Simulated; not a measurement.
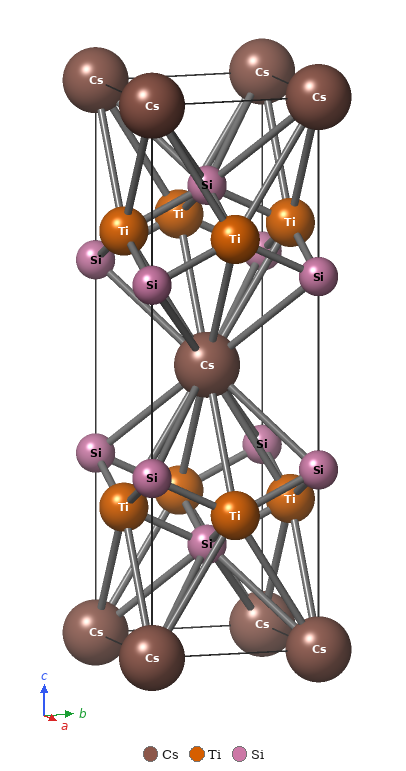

Crystal structure, ball-and-stick style, seen slightly off an axis. The parallelepiped is the conventional unit cell. Cell: a = 4.55 Å, b = 4.55 Å, c = 14.48 Å, α = 90.00°, β = 90.00°, γ = 90.00°.

Starting structure: a structure type filled with these elements by a generator (whether the compound takes this form wasn't checked). Earlier steps of the study, as a rule a relaxation of our own, may have changed the cell and positions, so they can lie some per cent off the listed ones. It was the input of a calculation with the program.

Caption:

The structure is one of CsTi2Si2. It is body-centred tetragonal, space group I4/mmm (No. 139). In terms of structure types, this is ThCr₂Si₂ type. In the cell are 2 Cs, 4 Ti, 4 Si, which makes 2 formula units. Around each Cs lie eight Ti and eight Si (about 4.3 Å to Ti, 4.1 Å to Si). Every Si atom has four Ti and four Cs (about 2.5 Å to Ti, 4.1 Å to Cs) as neighbours. Not all metal-metal contacts are counted. With all bonds counted the structure is a three-dimensional framework. Leaving out the bonds to Cs, what remains is TiSi layers parallel to (001).

The calculation: unnamed code, DFT PBE, scalar-relativistic, plane waves, PAW, with a cutoff energy of 420 eV, k-points about 0.16 Å⁻¹ apart, Gaussian smearing of 0.1 eV, no spin polarisation.

Does it come out as a metal, or with a gap?

A metal: bands cross the Fermi level.

State the Bader charges by element.

Cs +0.71 e; Ti +1.22 e; Si -1.58 e.

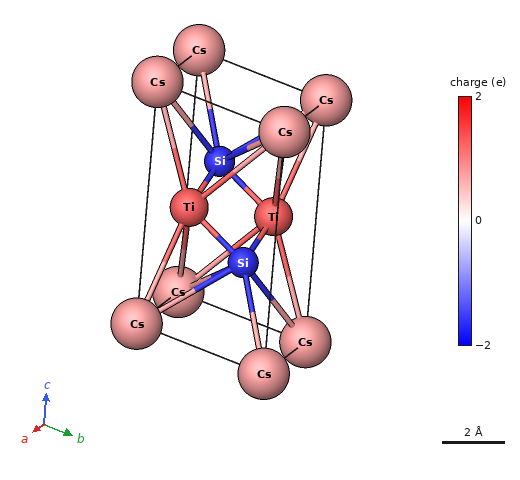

The atoms coloured by those charges. The run's cell of 5 atoms is drawn in a reduced setting, so axes and origin can differ from the first picture.

Is this the optimised geometry for these settings?

Yes. All forces vanish to within 0.01 eV/Å. The pressure is 0.0 GPa, close to zero.

Timing: the PBE single point behind this (5 atoms in its input) took 5.4 min of wall time on one thread of Intel Xeon at 2.5 GHz (Skylake/Cascade Lake), with a peak memory of 1.1 GiB. Launch command: `dft run input.yaml --threads 1 --pin off --max-ram 2560MiB --backend cpu --events-out ev --progress --plain --runs-dir out`. The host was shared, and the program was a development build.
